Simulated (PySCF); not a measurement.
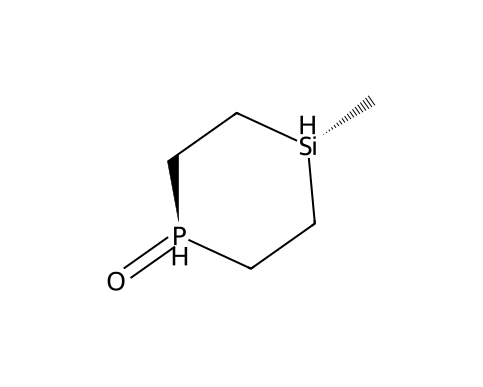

Question: Transcribe the drawing into SMILES.

Answer: C[Si@H]1CC[P@H](=O)CC1

Question: What is the molecular formula?

Answer: C5H13OPSi.

The parts below concern this one geometry. Atoms keep their numbers from picture to picture. Computed geometry: PBE0-D3(BJ)/def2-SVP optimisation. No frequency run is at hand to confirm it as a minimum.

**Geometry**

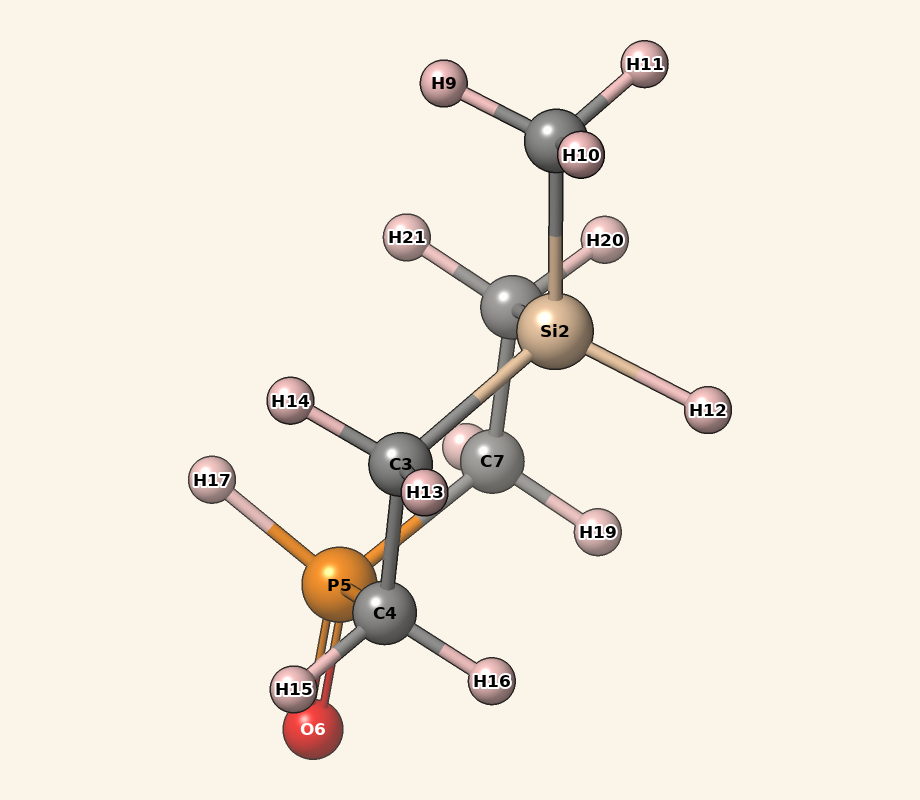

P5 lies behind C4. The molecule seen a little off the C4–P5 bond, C4 in front. Depth is shown by fading: the farther an atom, the more it takes the colour of the background. No frequency run is at hand to confirm it as a minimum.

Question: What is the torsion angle C3–C4–P5–O6? The sign is positive where the front bond must turn clockwise to cover the back bond.

Answer: −176°, antiperiplanar (anti). The bonds about C4–P5 are staggered.

**Excitation**

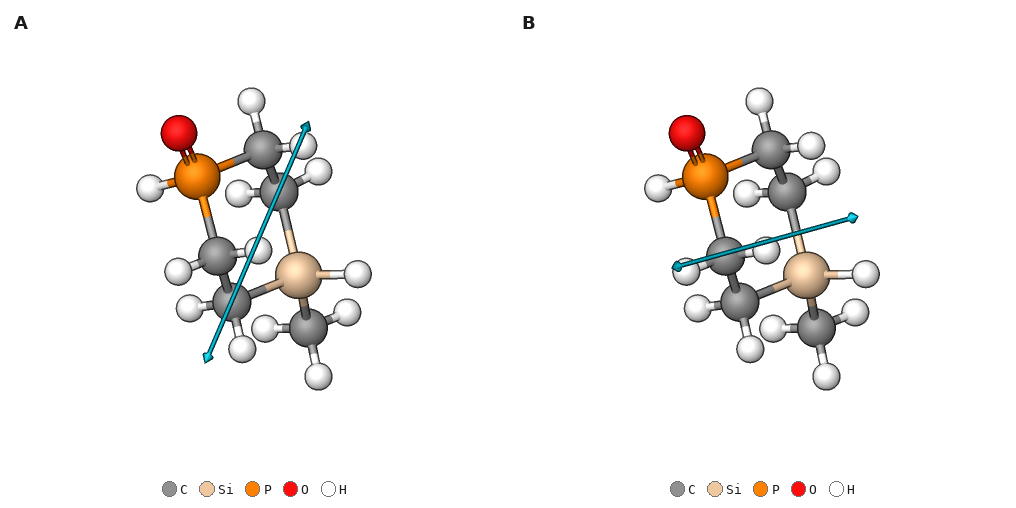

The double arrows show the directions of two transition dipoles from the ground state (lengths mean nothing). No frequency run is at hand to confirm it as a minimum. Properties computed with TDDFT CAM-B3LYP/def2-SVPD, vertical, gas phase, core orbitals frozen in the response (PySCF 2.14.0).

Question: One belongs to singlet state 1 and one to singlet state 5. Which is which?

Answer: A: state 1, 7.10 eV (175 nm), oscillator strength 0.022, of mixed character, with the largest part HOMO → LUMO+4 (weight 0.46).
B: state 5, 7.67 eV (162 nm), oscillator strength 0.019, of mixed character, with the largest part HOMO → LUMO+2 (weight 0.37).

**Quadrupole coupling**

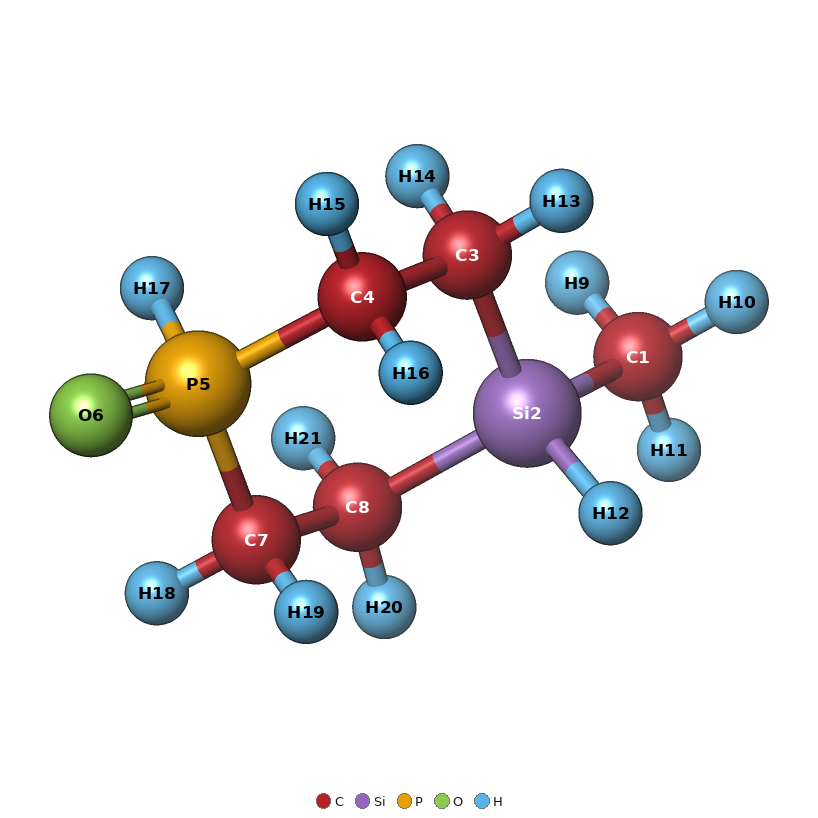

No frequency run is at hand to confirm it as a minimum. Electric field gradients from the ground-state density, PBE0/pcSseg-1 in chloroform (IEF-PCM) (PySCF 2.14.0), non-relativistic apart from any core potentials.

Give the largest field-gradient component, the quadrupole coupling constant and the asymmetry for 17O at O6 (Q = −25.6 mb).

```tsv
atom	V_zz (a.u.)	e²qQ/h (MHz)	η
O6	0.991	−5.96	0.07
```

**Polarisability**

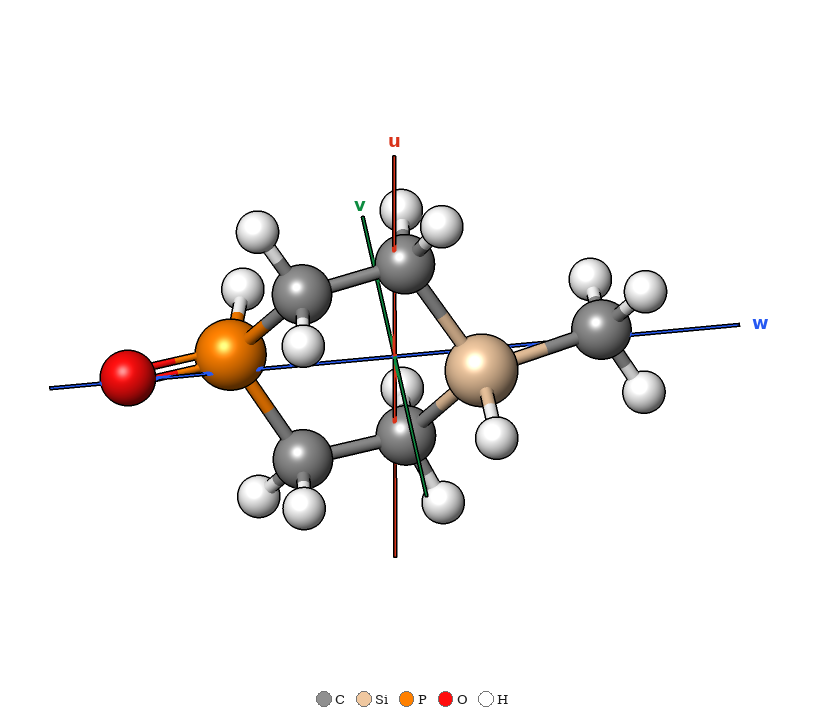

The lines u, v and w are the principal axes of the static dipole polarisability. No frequency run is at hand to confirm it as a minimum. Level of theory: CAM-B3LYP/def2-SVPD (PySCF 2.14.0).

Question: Along which axis is the molecule most polarisable, and along which least?

Answer: Most along w, least along v.

Question: Give the three principal values.

Answer: u 104.1, v 92.8, w 125.9 bohr³; mean 107.6, anisotropy 29.1 bohr³.

Wall times with 21 atoms in the input: PBE0/pcSseg-1 NMR shielding, 86 s; PBE0-D3(BJ)/def2-SVP geometry optimisation, 3.7 min; TDDFT CAM-B3LYP/def2-SVPD, 12 min. They ran on one thread of Arm Neoverse N1. The times give a sense of scale, and aren't a controlled comparison. The hosts were shared with other jobs, which can slow a run.
